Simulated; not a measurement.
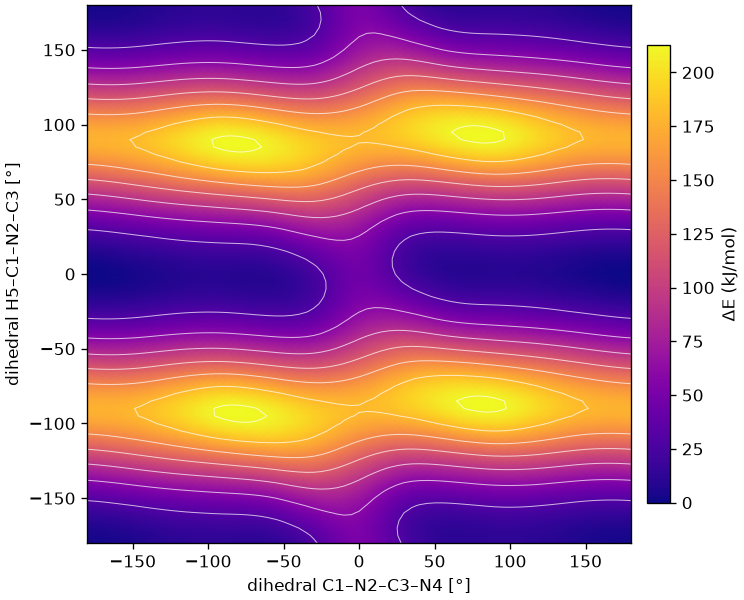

C2H4N2, SMILES C=NC=N. First axis: dihedral C1–N2–C3–N4. Second axis: dihedral H5–C1–N2–C3. Nothing is relaxed (all other coordinates rigid). Grid: 12 × 12 points; 91 points were computed and 53 follow by symmetry. Points are written as (first, second). All energies are given in kJ/mol relative to the lowest grid point. The dihedral twists a double bond; near 90° a spin-restricted reference is unreliable. The calculation used RKS PBE-D4/def2-TZVP.

In the figure: a smooth colour map with a few white contour lines. Between grid points the surface is interpolated.

The lowest grid point is at (−180°, 0°). There is a further well near (−180°, −180°) (2.4 kJ/mol above the lowest at that grid point). The highest grid point, (−90°, 90°), lies 213 kJ/mol above the lowest. Round the minimum the two coordinates are weakly coupled (coupling 0.14 in units of the two stiffnesses).

The level of theory is changed to RHF/def2-TZVP; with it change the reference geometry, relaxed at the new level; the new grid has 18 × 18 points, laid about the new relaxed structure.

Q: What does this change do to the map?

A: The lowest place stays at (−180°, 0°). The span from the lowest to the highest grid point grows from 213 to 238 kJ/mol.

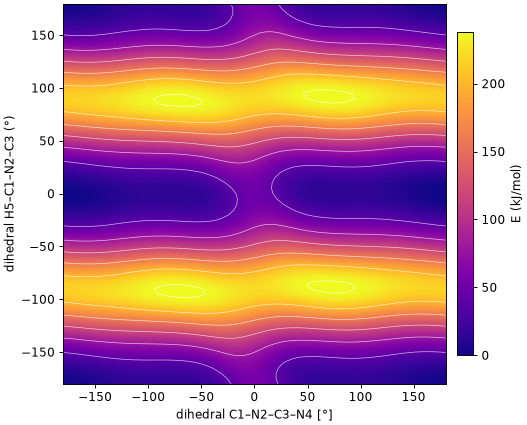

The map after the change, on a colour scale of its own. The picture shows a smooth colour map with a few white contour lines. Between grid points the surface is interpolated.

Of two timed runs behind this (inputs of 8 atoms), the shorter took 6.1 min of wall time and the longer 12 min, on one thread of Arm Neoverse N1 or Arm Neoverse V1. Launch command: `dft run input.yaml --threads 1 --pin off --max-ram 2560MiB --backend cpu --events-out ev --progress --plain --runs-dir out`. The hosts were shared, and the program was a development build.
